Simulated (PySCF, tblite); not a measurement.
# C4H9GaSi: geometry, infrared bands and NMR shifts

Wanted: the infrared bands and NMR shifts of C4H9GaSi (`C#[C][GaH][CH2]C[SiH3]`), by calculation.

The runs use tblite 0.8.0 and PySCF 2.14.0, with density-fitted response routines of our own; the level of theory stands in each step. All values are computed, except where a source is named. Atoms are numbered from 0 throughout.

### Step 1. The molecule as given

15 atoms, charge 0, multiplicity 1; geometry from: force field or distance geometry start.

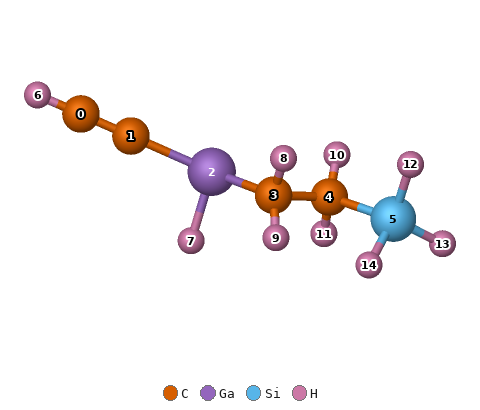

As it starts; carbon orange, gallium purple, silicon blue, hydrogen pink, atoms numbered; sticks join atoms by distance.

### Step 2. Relaxing the molecule with GFN2-xTB

The job: settings as JSON, then the geometry in Å.

```
{"job": {"kind": "relax", "xc": "GFN2-xTB", "basis": "xTB"}, "charge": 0, "multiplicity": 1}
C      4.517400    -0.521700     0.689100
C      3.336700    -0.618500     0.339700
Ga     1.427800    -0.790200    -0.236400
C     -0.059700     0.431500     0.126400
C     -1.260600    -0.489200    -0.126300
Si    -2.784400     0.549000     0.186400
H      5.543500    -0.441800     0.985000
H      1.591900    -0.461700    -1.864300
H     -0.136900     0.685600     1.212800
H     -0.311100     1.373000    -0.419300
H     -1.228600    -1.415300     0.468100
H     -1.279300    -0.794900    -1.216500
H     -2.943200     0.628100     1.654900
H     -3.942000    -0.026900    -0.483900
H     -2.476000     1.900900    -0.360300
```

Run with:

```console
> OMP_NUM_THREADS=1 python probes_run.py task.json out
```

The driver reads the jobs from task.json and runs them one after another.

Standard output:

```text
step      E/eV     max force
  0    -433.03805    2.493
  1    -433.18496    5.380
  2    -433.42846    1.647
  3    -433.58126    1.378
  4    -433.79141    1.116
  5    -433.86952    0.913
  6    -433.95109    0.672
  7    -433.97222    0.384
  8    -433.98665    0.340
  9    -433.99475    0.298
 10    -434.00758    0.321
 11    -434.01664    0.285
 12    -434.02589    0.258
 13    -434.03499    0.300
 14    -434.04695    0.288
 15    -434.06098    0.316
 16    -434.07293    0.235
 17    -434.08012    0.188
 18    -434.08571    0.190
 19    -434.09197    0.184
 20    -434.09882    0.236
 21    -434.10590    0.319
 22    -434.11264    0.287
 23    -434.11791    0.174
 24    -434.12193    0.189
 25    -434.12521    0.126
 26    -434.12783    0.157
 27    -434.13048    0.129
 28    -434.13350    0.179
 29    -434.13637    0.163
 30    -434.13862    0.138
 31    -434.14044    0.138
 32    -434.14214    0.149
 33    -434.14385    0.168
 34    -434.14546    0.102
 35    -434.14645    0.095
 36    -434.14777    0.100
 37    -434.14961    0.147
 38    -434.15182    0.154
 39    -434.15367    0.094
 40    -434.15505    0.094
 41    -434.15646    0.119
 42    -434.15841    0.137
 43    -434.16085    0.148
 44    -434.16312    0.136
 45    -434.16472    0.096
 46    -434.16596    0.095
 47    -434.16717    0.102
 48    -434.16813    0.075
 49    -434.16862    0.097
 50    -434.16887    0.038
 51    -434.16908    0.037
 52    -434.16952    0.049
 53    -434.16992    0.063
 54    -434.17039    0.048
 55    -434.17073    0.046
 56    -434.17098    0.038
 57    -434.17125    0.043
 58    -434.17164    0.057
 59    -434.17223    0.062
 60    -434.17299    0.064
 61    -434.17372    0.054
 62    -434.17426    0.066
 63    -434.17468    0.063
 64    -434.17502    0.040
 65    -434.17533    0.042
 66    -434.17566    0.044
 67    -434.17601    0.066
 68    -434.17635    0.067
 69    -434.17660    0.039
 70    -434.17674    0.026
 71    -434.17684    0.027
 72    -434.17696    0.035
 73    -434.17716    0.058
 74    -434.17742    0.050
 75    -434.17762    0.049
 76    -434.17775    0.036
 77    -434.17787    0.035
 78    -434.17805    0.054
 79    -434.17836    0.064
 80    -434.17870    0.062
 81    -434.17892    0.035
 82    -434.17904    0.025
 83    -434.17915    0.026
 84    -434.17931    0.041
 85    -434.17956    0.051
 86    -434.17985    0.056
 87    -434.18012    0.030
 88    -434.18032    0.028
 89    -434.18044    0.049
 90    -434.18053    0.045
 91    -434.18069    0.035
 92    -434.18082    0.022
 93    -434.18093    0.022
 94    -434.18101    0.031
 95    -434.18108    0.025
 96    -434.18117    0.035
 97    -434.18127    0.019
 98    -434.18135    0.025
 99    -434.18140    0.020
100    -434.18145    0.017
101    -434.18154    0.022
102    -434.18165    0.023
103    -434.18173    0.023
104    -434.18178    0.023
105    -434.18183    0.022
106    -434.18192    0.031
107    -434.18211    0.045
108    -434.18250    0.052
109    -434.18319    0.057
110    -434.18415    0.070
111    -434.18521    0.064
112    -434.18595    0.107
113    -434.18439    0.401
114    -434.18634    0.081
115    -434.18622    0.187
116    -434.18673    0.032
117    -434.18687    0.058
118    -434.18708    0.114
119    -434.18723    0.081
120    -434.18748    0.030
121    -434.18768    0.035
122    -434.18781    0.049
123    -434.18787    0.044
124    -434.18792    0.035
125    -434.18799    0.017
126    -434.18804    0.014
127    -434.18807    0.020
128    -434.18809    0.008
```

Relaxation path: (not every step is listed)

```csv
step,energy from step 0 (eV),largest force (eV/Å)
0,0.0000,2.4927
1,-0.1469,5.3805
2,-0.3904,1.6465
3,-0.5432,1.3780
4,-0.7534,1.1158
5,-0.8315,0.9127
6,-0.9130,0.6716
7,-0.9342,0.3841
8,-0.9486,0.3404
19,-1.0539,0.1838
30,-1.1006,0.1377
41,-1.1184,0.1187
52,-1.1315,0.0489
63,-1.1366,0.0629
74,-1.1394,0.0496
85,-1.1415,0.0511
96,-1.1431,0.0351
107,-1.1441,0.0447
118,-1.1490,0.1138
123,-1.1498,0.0442
124,-1.1499,0.0351
125,-1.1499,0.0171
126,-1.1500,0.0140
127,-1.1500,0.0197
128,-1.1500,0.0083
```

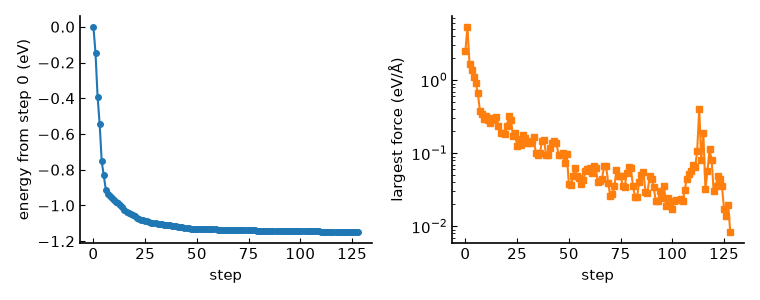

Energy and largest force along the relaxation.

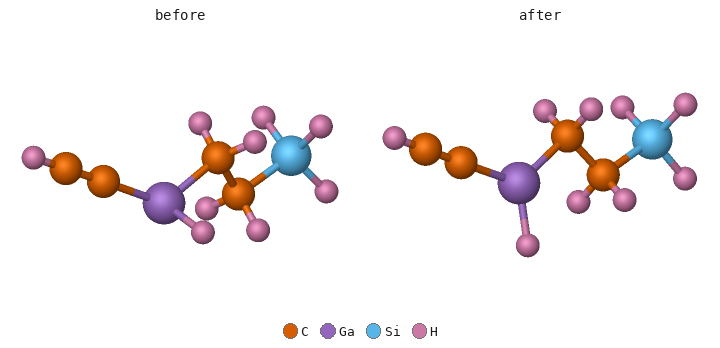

Before and after, at one scale.

Distances of close pairs at the start and the end, largest changes first:

```csv
bond,before (Å),after (Å),change (Å)
Ga2–C3,1.959,2.044,+0.085
Ga2–H7,1.669,1.589,-0.080
C4–H11,1.132,1.097,-0.035
C4–Si5,1.870,1.902,+0.031
Si5–H14,1.491,1.465,-0.026
C0–C1,1.235,1.210,-0.026
C1–Ga2,2.001,1.977,-0.024
C3–H8,1.118,1.096,-0.023
```

The final coordinates are the input of the step that follows.

### Step 3. Harmonic vibrations with GFN2-xTB

The job: settings as JSON, then the geometry in Å.

```
{"job": {"kind": "ir", "xc": "GFN2-xTB", "basis": "xTB"}, "charge": 0, "multiplicity": 1}
C      4.634431    -0.323312     0.541812
C      3.476833    -0.458151     0.218034
Ga     1.570575    -0.662178    -0.266030
C     -0.053811     0.402620     0.370102
C     -1.252009    -0.244710    -0.333617
Si    -2.895068     0.598234     0.120490
H      5.648937    -0.214295     0.814257
H      1.294402    -1.837469    -1.299438
H     -0.168563     0.361578     1.458971
H      0.026920     1.463252     0.107418
H     -1.294340    -1.309524    -0.073952
H     -1.099281    -0.206319    -1.419188
H     -3.086705     0.495541     1.569551
H     -3.990847    -0.065887    -0.586162
H     -2.815890     2.008608    -0.266781
```

Standard output:

```text
mode    cm-1     km/mol
  1      29.5      0.01
  2      46.8      0.04
  3      56.9      1.26
  4     129.2      0.58
  5     129.6      0.19
  6     147.9      3.85
  7     184.6      3.46
  8     212.9     26.75
  9     321.9     79.78
 10     417.3     50.37
 11     506.5    136.71
 12     510.0     43.10
 13     553.0    156.89
 14     596.1     90.26
 15     601.9     72.67
 16     680.8     53.62
 17     682.0     33.43
 18     747.1      0.09
 19     749.8      8.21
 20     782.7    172.79
 21     787.1    170.43
 22     790.5    530.26
 23    1008.7     44.20
 24    1028.0     11.39
 25    1102.9     53.74
 26    1237.1      0.12
 27    1248.4     38.47
 28    1451.8     13.11
 29    1460.8      3.15
 30    1533.2    491.04
 31    2127.3     29.13
 32    2253.3    349.01
 33    2258.9    220.48
 34    2269.7    335.10
 35    2895.0      1.82
 36    2898.8     80.41
 37    2912.2     52.66
 38    2918.3      2.08
 39    3308.2      5.28
```

The strongest bands and the atoms that carry them (share of the mass-weighted mode):

```csv
cm⁻¹,km/mol,atoms
553,156.9,"H13 32 %, H7 18 %, C3 13 %"
783,172.8,"H13 46 %, H14 20 %"
787,170.4,"H12 52 %, H14 39 %"
790,530.3,"H13 29 %, H12 25 %, H14 23 %, Si5 18 %"
1533,491.0,H7 95 %
2253,349.0,H12 89 %
2259,220.5,H14 89 %
2270,335.1,H13 97 %
```

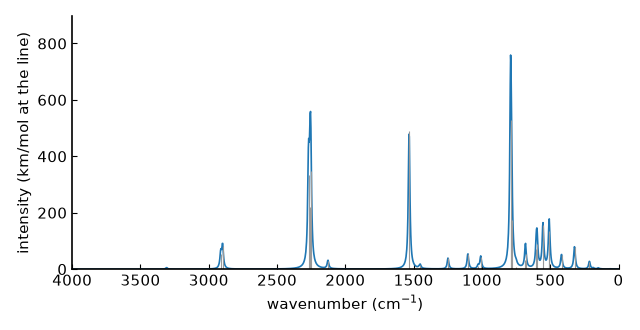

The infrared spectrum from these modes, unscaled. Lines are broadened to a width of 14 cm⁻¹ (Lorentzian).

### Step 4. Shielding tensors: PBE0/pcSseg-1

The job, as its differences from that of step 3:

```diff
@@ -1,2 +1,2 @@
-{"job": {"kind": "ir", "xc": "GFN2-xTB", "basis": "xTB"}, "charge": 0, "multiplicity": 1}
+{"job": {"kind": "nmr", "xc": "PBE0", "basis": "pcSseg-1"}, "charge": 0, "multiplicity": 1}
 C      4.634431    -0.323312     0.541812
```

With the program's defaults for keys left out, this is: GIAO PBE0/pcSseg-1 NMR shielding, non-relativistic, gas phase.

Standard output:

```text
coarse grid: 56800 points
cycle   1  E = -2371.1672838028  dE = -3.012e-01  |g| = 1.065e+00  |ddm| = 3.646e+00
cycle   2  E = -2371.0851732501  dE =  8.211e-02  |g| = 1.277e+00  |ddm| = 1.648e+00
cycle   3  E = -2371.2910966092  dE = -2.059e-01  |g| = 8.150e-02  |ddm| = 9.959e-01
cycle   4  E = -2371.2918055841  dE = -7.090e-04  |g| = 4.177e-02  |ddm| = 9.592e-02
cycle   5  E = -2371.2922294889  dE = -4.239e-04  |g| = 1.417e-02  |ddm| = 4.098e-02
cycle   6  E = -2371.2922723038  dE = -4.281e-05  |g| = 5.129e-03  |ddm| = 1.265e-02
cycle   7  E = -2371.2922792985  dE = -6.995e-06  |g| = 9.189e-04  |ddm| = 4.467e-03
final grid: 118400 points
cycle   8  E = -2371.2923092247  dE =  2.205e-07  |g| = 1.344e-03  |ddm| = 2.285e-03
cycle   9  E = -2371.2923080764  dE =  1.148e-06  |g| = 2.500e-03  |ddm| = 2.803e-03
cycle  10  E = -2371.2923096492  dE = -1.573e-06  |g| = 3.960e-04  |ddm| = 1.821e-03
cycle  11  E = -2371.2923096886  dE = -3.944e-08  |g| = 4.445e-05  |ddm| = 3.053e-04
cycle  12  E = -2371.2923096892  dE = -5.607e-10  |g| = 4.929e-06  |ddm| = 5.257e-05
converged SCF energy = -2371.2923096892

GIAO shielding tensors (ppm)
atom      isotropic    diamagn.    paramagn.     s11        s22        s33       span
  0 C       78.832     259.613    -180.781      2.008      2.229    232.260    230.252
  1 C       85.474     263.295    -177.822    -18.568    -12.604    287.593    306.161
  2 Ga    1223.643    2636.902   -1413.259    958.265   1353.289   1359.374    401.108
  3 C      167.085     253.679     -86.595    153.342    168.233    179.679     26.338
  4 C      175.254     251.073     -75.819    166.636    172.392    186.734     20.098
  5 Si     417.860     878.851    -460.991    387.835    397.646    468.100     80.265
  6 H       29.301      32.522      -3.221     24.514     24.799     38.591     14.076
  7 H       25.362      27.301      -1.939     20.348     21.482     34.257     13.910
  8 H       30.585      32.216      -1.631     25.368     30.490     35.897     10.529
  9 H       30.602      32.267      -1.665     25.392     30.466     35.948     10.556
 10 H       30.435      31.420      -0.984     25.034     30.186     36.087     11.054
 11 H       30.419      31.480      -1.060     25.019     30.161     36.079     11.060
 12 H       27.935      28.366      -0.431     24.717     26.333     32.757      8.040
 13 H       27.623      27.826      -0.204     24.003     25.294     33.571      9.568
 14 H       27.944      28.377      -0.433     24.729     26.340     32.764      8.034
```

Wall time 24 s (1 thread of Intel Xeon Platinum 8488C, shared host); peak memory 0.84 GiB.

Shifts follow as δ = σ(reference) − σ, with reference shieldings (ppm) from runs at the same level and on the same kind of geometry: 1H TMS 31.72, 13C TMS 186.9, 29Si TMS 349.2. The references are single molecules in the gas phase. Atoms listed in one row are averaged.

```csv
atoms,environment,σ (ppm),δ (ppm)
C0,terminal alkyne carbon,78.8,108.1
C1,alkyne carbon,85.5,101.5
C3,sp3 CH2 bonded to Ga,167.1,19.8
C4,sp3 CH2 bonded to Si,175.3,11.7
H7,hydrogen on a Ga bonded to 2 C,25.36,6.35
"H12, H13, H14",hydrogen on a silicon bonded to C,27.83,3.88
H6,hydrogen on a terminal alkyne carbon,29.30,2.42
"H10, H11",hydrogen on an sp3 CH2 bonded to Si,30.43,1.29
"H8, H9",hydrogen on an sp3 CH2 bonded to Ga,30.59,1.12
Ga2,"Ga bonded to 2 C, H",1224,–
Si5,"silicon bonded to C, 3 H",417.9,-68.7
```

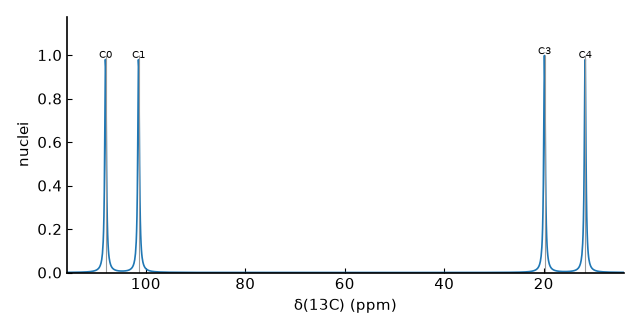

13C lines at the computed shifts, without couplings. Lines are broadened to a width of 0.39 ppm (Lorentzian).

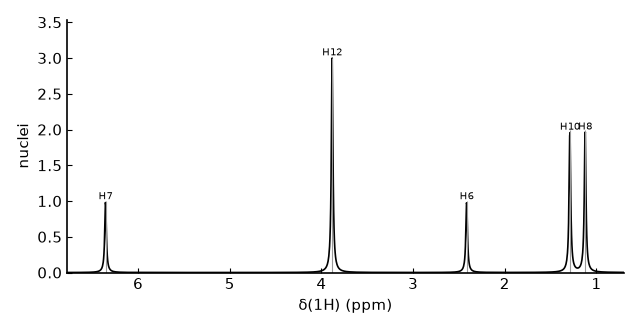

1H lines at the computed shifts, without couplings. Lines are broadened to a width of 0.02 ppm (Lorentzian).

The run also stored atomic charges by several schemes (e):

```csv
atoms,Mulliken,IAO,Hirshfeld,ESP fit
C0,-0.23,-0.20,-0.11,-0.14
C1,-0.24,-0.31,-0.22,-0.57
Ga2,0.78,0.68,0.49,1.03
C3,-0.61,-0.52,-0.18,-0.66
C4,-0.53,-0.51,-0.16,0.16
Si5,0.51,0.60,0.31,0.37
```

ESP fit charges:

C0 -0.14; C1 -0.57; Ga2 1.03; C3 -0.66; C4 0.16; Si5 0.37; H6 0.25; H7 -0.29; H8 0.13; H9 0.13; H10 -0.04; H11 -0.04; H12 -0.11; H13 -0.13; H14 -0.10

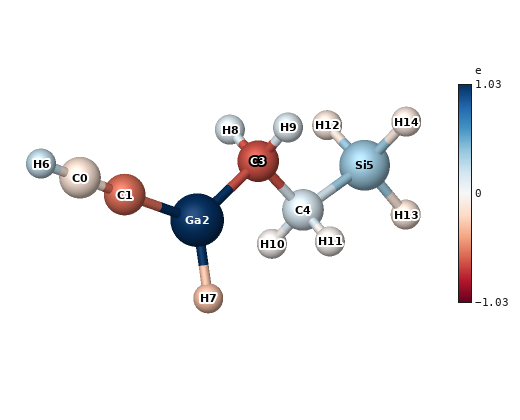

ESP fit charges, as colours on the atoms.

Mayer bond orders: C0–C1 2.62, C1–Ga2 0.77, Ga2–C3 0.84, C3–C4 0.99, C4–Si5 0.91.

### Step 5. Outcome

| quantity | value |
| --- | --- |
| strongest single infrared mode (GFN2-xTB) | 790 cm⁻¹, 530 km/mol |
| zero-point energy (GFN2-xTB) | 62.3 kcal/mol |
| 13C shifts against TMS (PBE0/pcSseg-1) | 108.1, 101.5, 19.8, 11.7 ppm |
| 1H shifts against TMS (PBE0/pcSseg-1, means over atoms taken as alike) | 6.35, 3.88, 2.42, 1.29, 1.12 ppm |
| 29Si shifts against TMS (PBE0/pcSseg-1) | -68.7 ppm |
| shieldings of Ga (PBE0/pcSseg-1) | Ga2 1223.6 ppm |

In words: The optimisation took 128 steps and gained 1.150 eV; among the close pairs (by a distance rule), Ga2–C3 changed most, from 1.959 to 2.044 Å. All 39 modes are real, so the xTB geometry is a minimum. Unscaled tight-binding wavenumbers are off by several per cent, some by more. Its intensities can rank the bands wrongly. At PBE0/pcSseg-1: The largest span, 401 ppm, is at Ga2, where the paramagnetic term is -1413 ppm. Spin-orbit coupling is left out, which matters for shieldings and couplings at and beside the heavy atoms.
